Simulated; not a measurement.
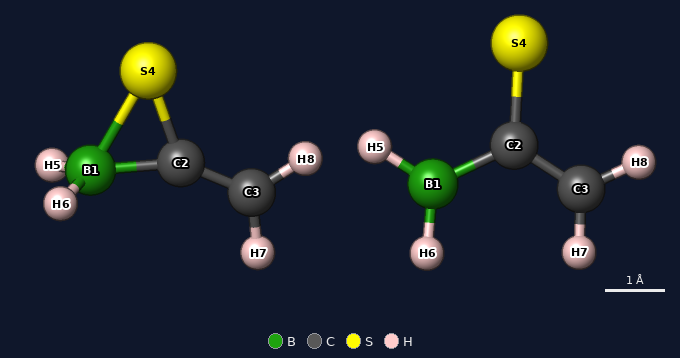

Two geometries of C2H4BS (charge −1), drawn at one scale. One is the start of a relaxation, the other its converged end. Style: ball-and-stick. Shown face on.

Theory: RKS PBE0-D4/def2-TZVPD. (force threshold 0.005 eV/Å; at most 200 steps)

Which geometry has the lower energy?

Answer. The left one is the relaxed one. After 20 accepted moves (22 points after the start) the energy has fallen by 0.960 eV. Largest force component: 0.6 eV/Å at the start, 0.00039 eV/Å at the end. The line search rejected the trial steps at points 3, 18 of the run. The largest move after the best rigid fit is that of H6, 1.41 Å. Largest moves by element: H 1.41 Å, S 0.87 Å, C 0.32 Å, B 0.25 Å. Some distances before and after: B1–S4 2.813 → 2.016 Å, B1–H5 1.177 → 1.213 Å, C2–C3 1.362 → 1.333 Å, B1–H6 1.186 → 1.213 Å. Among the angles between lasting bonds that change: B1–C2–S4 118.3° → 75.1°, B1–C2–C3 121.6° → 151.7°, C3–C2–S4 120.1° → 133.1°. Groups turn about B1–C2 by about 90°.

The PBE0-D4/def2-TZVPD relaxation behind this (8 atoms in its input) took 1.8 min of wall time on 2 threads of Arm Neoverse V2. Launch command: `dft run in.yaml --threads 2 --pin off --events-out ev --progress --plain --max-ram 4352MiB`. The host was shared, and the program was a development build.
